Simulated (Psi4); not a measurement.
# H3ISi (SiIH3): HF/def2-TZVPD (core potential, sweep point 4)

Aim: the vertical singlet–triplet gap of H3ISi (SiIH3) at HF/def2-TZVPD (core potential, sweep point 4), from 2 runs. Input form: a Python script.

The results are computed with Psi4 1.11.

### 1 Starting point

H3ISi: 5 atoms, total charge 0, spin state singlet. SMILES: `[H][Si]([H])([H])I`. Geometry: a GFN2-xTB relaxation, a rough one for these elements and not checked as a minimum.

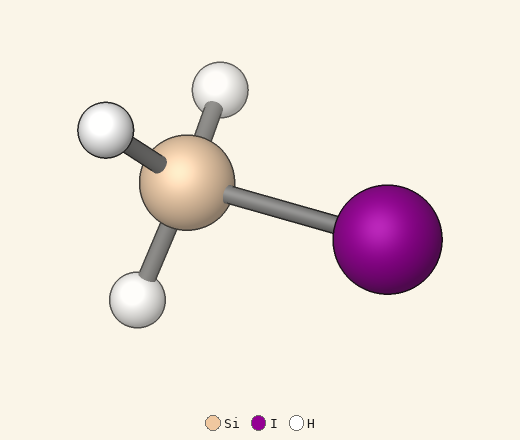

Viewed from a chosen angle; silicon light orange, iodine purple, hydrogen white.

### 2 A single-point energy at HF/def2-TZVPD (core potential, sweep point 4)

Input file h3isi.py:

```python
import psi4

psi4.set_memory('1600 MB')
psi4.set_num_threads(1)
psi4.core.set_output_file('psi4.out', False)

m = psi4.geometry("""
0 1
Si    -0.001090     0.002730    -0.252320
I      0.012840    -0.021320     2.209560
H      1.392630     0.011160    -0.661470
H     -0.706300     1.212930    -0.637070
H     -0.698070    -1.205500    -0.658700
symmetry c1
""")

psi4.set_options({
    'reference': 'rhf',
    'puream': True,
    'scf_type': 'pk',
})

energy_value = psi4.energy('scf/def2-TZVPD', molecule=m)
print(f'scf/def2-TZVPD energy: {energy_value:.10f} Eh')
```

Run with:

```bash
python h3isi.py
```

psi4.out, cut to the lines that bear on the results:

```text
[...]
    !!!  WARNING: ECP capability is in beta. Please check occupations closely.  !!!
[...]
  Running in c1 symmetry.
[...]
  Nuclear repulsion =  103.645728233725833
[...]
  Multiplicity = 1
[...]
  Nalpha       = 21
  Nbeta        = 21
[...]
   @RHF iter   1:  -587.07010389725542   -2.44934e+00   6.13331e-03 DIIS/ADIIS
[...]
   @RHF iter   8:  -587.38519441422784   -5.33626e-08   4.10516e-07 DIIS
[...]
    Orbital Energies [Eh]
    ---------------------
    Doubly Occupied:
       1A    -68.815243     2A     -7.725603     3A     -6.164374
       4A     -5.577585     5A     -5.571903     6A     -5.571901
       7A     -4.270904     8A     -4.269987     9A     -4.269985
      10A     -2.273016    11A     -2.269993    12A     -2.269991
      13A     -2.263649    14A     -2.263649    15A     -0.898934
      16A     -0.727372    17A     -0.524768    18A     -0.524674
      19A     -0.441338    20A     -0.371567    21A     -0.371544
[...]
  @RHF Final Energy:  -587.38519441422784
   => Energetics <=
    Nuclear Repulsion Energy =            103.6457282337258334
    One-Electron Energy =               -1127.1859570124668153
    Two-Electron Energy =                 436.1550343645132557
    Total Energy =                       -587.3851944142277262
[...]
 Multipole Moments:
 ------------------------------------------------------------------------------------
     Multipole            Electronic (a.u.)      Nuclear  (a.u.)        Total (a.u.)
 ------------------------------------------------------------------------------------
 L = 1.  Multiply by 2.5417464519 to convert [e a0] to [Debye]
 Dipole X            :          0.2384070           -0.2421658           -0.0037588
 Dipole Y            :         -0.4045227            0.4122551            0.0077323
 Dipole Z            :         41.6345744          -42.3881927           -0.7536183
 Magnitude           :                                                    0.7536673
[...]
```

The script printed:

```text
scf/def2-TZVPD energy: -587.3851944142 Eh
```

Wall time 9 s (1 thread of AMD EPYC 7R43 (Zen 3), shared host); peak memory 0.73 GiB.

### 3 The triplet at the same level

Input file calc.py:

```python
import psi4

psi4.set_memory(1600000000)
psi4.set_num_threads(1)
psi4.core.set_output_file('psi4.out', False)

molecule = psi4.geometry("""
0 3
Si    -0.001090     0.002730    -0.252320
I      0.012840    -0.021320     2.209560
H      1.392630     0.011160    -0.661470
H     -0.706300     1.212930    -0.637070
H     -0.698070    -1.205500    -0.658700
units angstrom
symmetry c1
""")

psi4.set_options({
    'basis': 'def2-TZVPD',
    'reference': 'uhf',
    'puream': True,
    'scf_type': 'pk',
    'maxiter': 150,
})

E = psi4.energy("hf", molecule=molecule)
print(f'total energy {E:.8f} hartree = {E * 27.211386:.5f} eV')
```

Run with:

```bash
python calc.py
```

psi4.out, cut to the lines that bear on the results:

```text
[...]
    !!!  WARNING: ECP capability is in beta. Please check occupations closely.  !!!
[...]
  Running in c1 symmetry.
[...]
  Nuclear repulsion =  103.645728233725833
[...]
  Multiplicity = 3
[...]
  Nalpha       = 22
  Nbeta        = 20
[...]
   @UHF iter   2:  -587.09263336708648   -2.77216e-01   3.68670e-03 DIIS/ADIIS
[...]
   @UHF iter  12:  -587.19242484978747   -5.08648e-07   9.43225e-07 DIIS
[...]
   @S^2 Observed:                2.019403872E+00
[...]
  @UHF Final Energy:  -587.19242484978747
   => Energetics <=
    Nuclear Repulsion Energy =            103.6457282337258334
    One-Electron Energy =               -1126.0459829044423259
    Two-Electron Energy =                 435.2078298209291916
    Total Energy =                       -587.1924248497873577
  UHF NO Occupations:
  HONO-2 :   20  A 1.9959970
  HONO-1 :   21  A 1.0000000
[...]
 Multipole Moments:
 ------------------------------------------------------------------------------------
     Multipole            Electronic (a.u.)      Nuclear  (a.u.)        Total (a.u.)
 ------------------------------------------------------------------------------------
 L = 1.  Multiply by 2.5417464519 to convert [e a0] to [Debye]
 Dipole X            :          0.2544476           -0.2421658            0.0122819
 Dipole Y            :         -0.4192540            0.4122551           -0.0069989
 Dipole Z            :         42.9751492          -42.3881927            0.5869566
 Magnitude           :                                                    0.5871268
[...]
```

The script printed:

```text
total energy -587.19242485 hartree = -15978.31973 eV
```

It took 10 s on 1 thread of AMD EPYC 7R43 (Zen 3), shared host; peak memory 0.73 GiB.

### 4 Outcome

Level: HF/def2-TZVPD (core potential, sweep point 4).

| quantity | value |
| --- | --- |
| singlet: total energy | -587.38519 Eh |
| singlet: dipole moment | 1.92 D |
| singlet: HOMO energy | -10.11 eV |
| singlet: LUMO energy | 1.26 eV |
| singlet: HOMO–LUMO gap | 11.37 eV |
| triplet: total energy | -587.19242 Eh |
| triplet: dipole moment | 1.49 D |
| triplet: HOMO energy (highest over α and β) | -4.35 eV |
| triplet: LUMO energy (lowest over α and β) | -2.31 eV |
| triplet: ⟨S²⟩ | 2.019 |
| vertical energy of the triplet above the singlet | 5.246 eV |

At this shape the triplet lies 5.25 eV (506 kJ/mol) above the singlet.
